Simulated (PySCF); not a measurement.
Run report: CuHO (charge +1), single-point calculation

The run: single-point calculation of CuHO, charge +1, multiplicity 2. Method and program: B3LYP/6-31G*, UKS (PySCF 2.14.0).

The geometry was optimised with PBE0-D4/def2-TZVP.

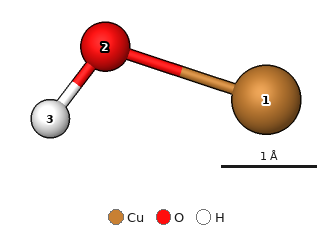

Fig. 1: The structure as given in the input (ball-and-stick view, seen on its broad side; atoms are numbered from 1 in the order of the input). Sticks mark near contacts.

Input (input.py)
```python
from pyscf import gto, dft

molecule = gto.M(
    atom='''
Cu    -2.132607     0.496331    -1.065095
O      0.873305     0.559366     0.463465
H      1.462971    -1.145312     0.682841
''',
    verbose=3,
    basis='6-31g*',
    max_memory=1860,
    spin=1,
    unit='bohr',
    charge=1,
)

mf = dft.UKS(molecule, xc='b3lyp')
mf.conv_tol = 1e-10
mf.grids.level = 5
mf.kernel()
if not mf.converged:
    mf = mf.newton().run(mf.mo_coeff, mf.mo_occ)

energy = mf.e_tot
print('E = %.10f Eh' % energy)
```

Launched with:
```bash
OMP_NUM_THREADS=1 python input.py
```

Output
```
WARN: HOMO -0.0900871740020807 >= LUMO -0.0900871740020806

converged SCF energy = -1715.72556385365  <S^2> = 0.75556086  2S+1 = 2.0055532
E = -1715.7255638536 Eh
```

Key numbers

```csv
quantity,value
outcome,converged
total energy,−1715.725564 hartree
basis functions,50
⟨S²⟩,0.756
hardware,"1 thread of Arm Neoverse V2, 24 GiB of memory available, shared host"
wall time,13 s
peak memory,0.28 GiB
```

Remarks

Further notes kept with the run: dipole of an ion depends on the origin.
